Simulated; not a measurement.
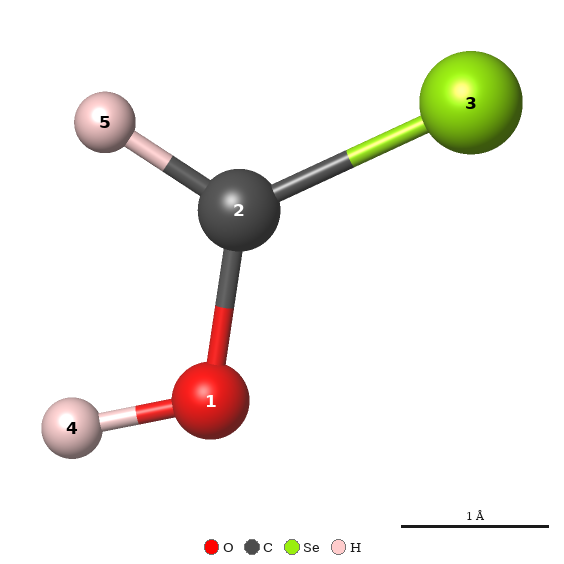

The view is orthographic, and the bar gives the scale. The computed structure is the end point of a PBE0-D4/def2-TZVP optimisation. No frequency run is at hand to confirm it as a minimum.

Reconstruct the coordinates (Å) as seen: x to the right, y up, z towards the viewer, origin at the mean of the atomic positions.

```xyz
5
CH2OSe
O   -0.06  -1.01  -0.15
C    0.13   0.29   0.05
Se   1.71   1.02   0.26
H   -1.00  -1.19  -0.24
H   -0.78   0.89   0.08
```

The PBE0-D4/def2-TZVP run behind this (5 atoms in its input) took 14 s of wall time on 2 threads of Arm Neoverse V2. The host was shared, so the time is rough. The program was a development build.
